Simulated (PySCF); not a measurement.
# C$_{3}$H$_{2}$BBr$_{2}$F: what the fields show

```xyz
9

F     3.0882   -0.8317    0.5744
B     2.3361    0.2399    0.6181
C     0.8389    0.0995    0.4242
C    -0.3602    0.0152    0.2997
C    -1.7682   -0.1007    0.0955
Br   -2.2858   -1.9678   -0.2943
Br   -2.3398    1.0720   -1.3877
H     2.8496    1.2768    0.8105
H    -2.3453    0.2030    0.9705
```

Geometry: GFN2-xTB.

All numbers below come from wB97X-D/def2-SVPD, SCF density, gas phase in PySCF 2.14.0.

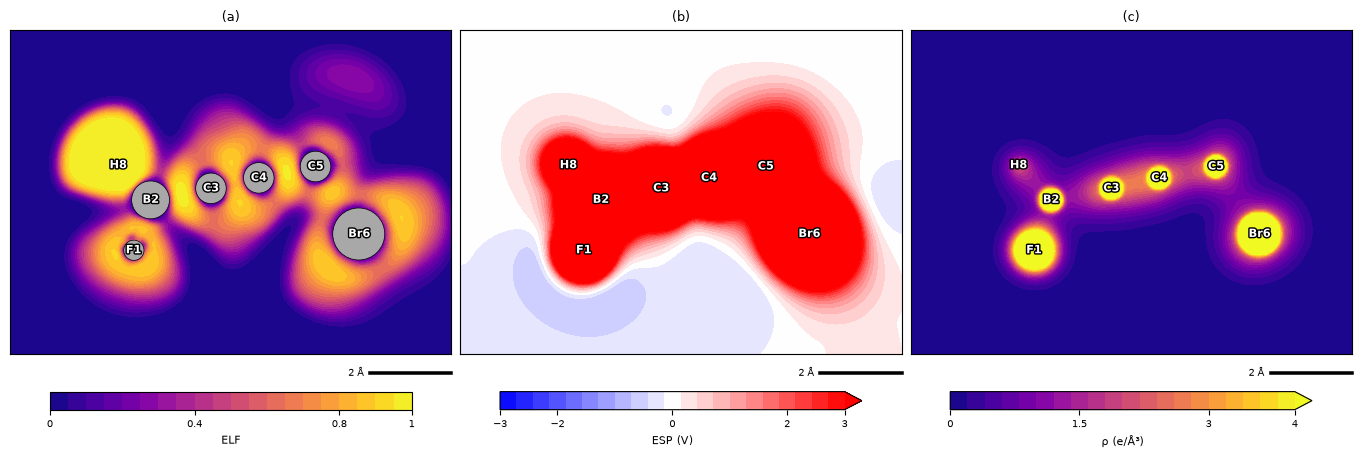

Figure 1. (a) electron localisation function; (b) molecular electrostatic potential; (c) electron density on the plane of atoms C4, C5 and Br6. Grey discs cover the atomic cores in the ELF map.

> Describe what can be read from this map.

Atoms in the plane: F, B, C, Br and H. C–C (1.21 Å): the density is about 2.7 e/Å³ at the midpoint; the ELF peaks at about 0.85 between the atoms: a multiple bond. B–F (1.31 Å): ρ at the midpoint is about 2.3 e/Å³; the ELF peaks at about 0.85 between the atoms (a shared but strongly polarised pair). C–B (1.52 Å): ρ at the midpoint is about 1.5 e/Å³; the ELF peaks at about 1 between the atoms, as expected for localised, covalent bonding. C–Br (1.98 Å): the density is about 0.98 e/Å³ at the midpoint; the ELF peaks at about 0.90 between the atoms, as expected for a shared electron pair. B–H (1.17 Å): ρ at the midpoint is about 1.3 e/Å³; the ELF climbs to about 1 towards the hydrogen, as it does in any bond to H (an ordinary covalent bond to hydrogen). The ELF also peaks beside Br6 and F1, away from the bonds: lone-pair regions. In this plane, outside the dense part of the molecule, the potential is most negative (−0.7 V) near F1.

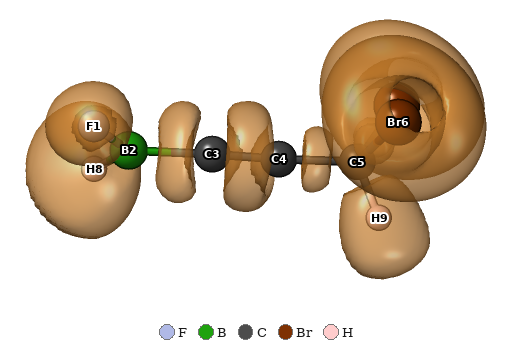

Figure 2. Isosurface of the ELF at 0.75 (orange), seen from one side. Only the valence region is drawn (cores and ρ < 0.01 e/Å³ removed).

> What do the ELF domains correspond to?

The ELF exceeds this value in two regions between bonded Br–C atoms (shared pairs), one region between bonded B–C atoms (shared pairs), two regions between bonded C–C atoms (shared pairs), two regions around hydrogen nuclei, one region on F in which the atom's valence shell and bonds are merged and two rings or bowls of non-bonding electrons around Br.

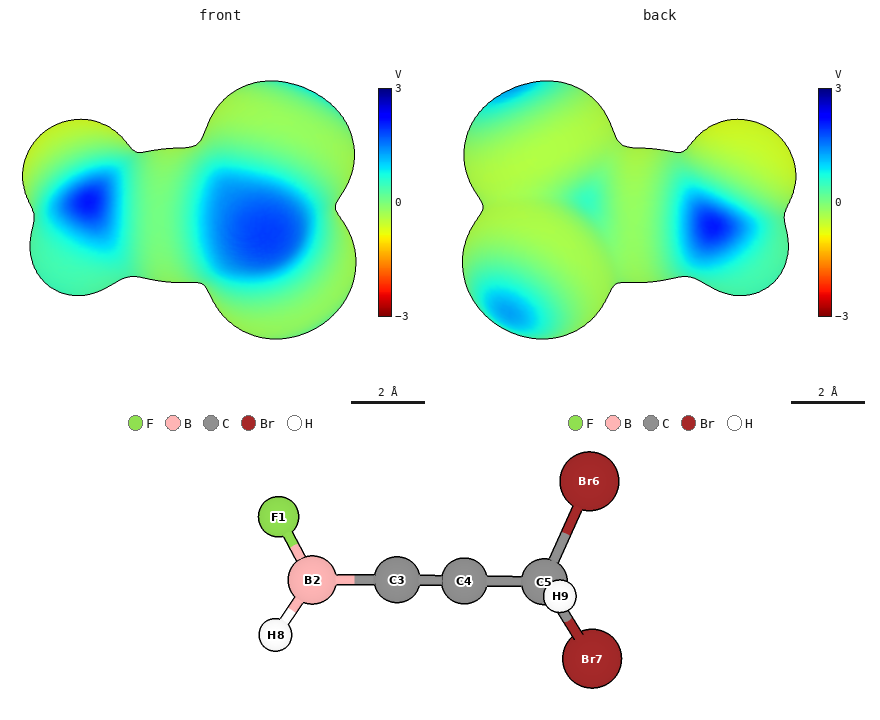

Figure 3. The molecular electrostatic potential painted on the density surface at 0.002 e/bohr³, seen from the front and from behind; the colour scale runs from red (negative) to blue (positive). The bare structure is drawn below in the same view.

> Describe the electrostatic potential map.

The most negative region (about −0.7 V) lies over F1, the most positive (about +2.0 V) over B2. Br6 shows a σ-hole: about +1.2 V at the tip opposite its bond, against about −0.3 V on its flanks. Br7 shows a σ-hole: about +1.2 V at the tip opposite its bond, against about −0.3 V on its flanks.

> What dipole moment does the calculation give?

Its dipole moment is 1.51 D.

The TDDFT wB97X-D/def2-SVPD run behind this (9 atoms in its input) took 31 s of wall time on one thread of Intel Xeon 6975P-C, with a peak memory of 0.9 GiB. The host was shared, so the time is rough.
